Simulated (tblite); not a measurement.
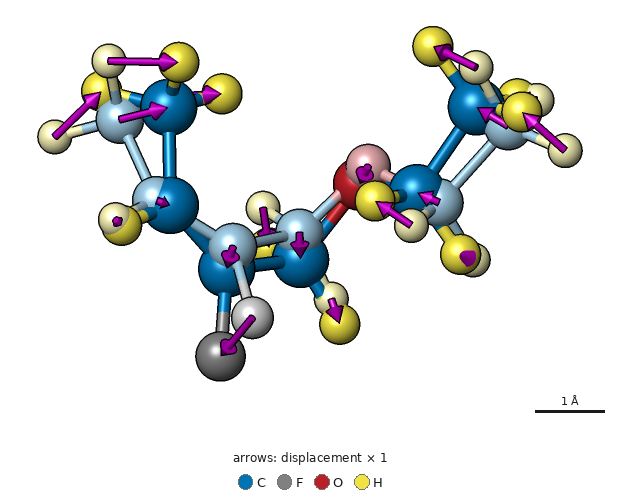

This is a relaxation of C₆H₁₁FO. The starting structure is drawn faded, the final one solid; purple arrows show the displacements, at their true length. The two geometries are superimposed by the best rigid fit.

A ball-and-stick model, seen face on.

The calculation used tblite, GFN2-xTB geometry optimisation, gas phase. 

### What did the optimiser do to the structure, and how much energy did it gain?

The atom that moves furthest after the best rigid fit is an H atom (1.14 Å). Largest moves by element: H 1.14 Å, F 0.95 Å, C 0.81 Å, O 0.40 Å. Near-neighbour distances that change, for instance: C–C 1.509 → 1.490 Å, C–O 1.424 → 1.406 Å, C–H 1.089 → 1.101 Å, C–H 1.098 → 1.086 Å. Bond angles that change, for instance: F–C–C 116.7° → 112.4°, C–C–F 115.9° → 118.6°, H–C–H 106.3° → 108.7°. Among other motions, groups turn about C–C by about 40°. The energy falls by 0.123 eV in 145 geometry steps.

The GFN2-xTB geometry optimisation behind this (19 atoms in its input) took 0.97 s of wall time on one thread of Arm Neoverse V1, with a peak memory of 0.18 GiB. The host was shared, so the time is rough.
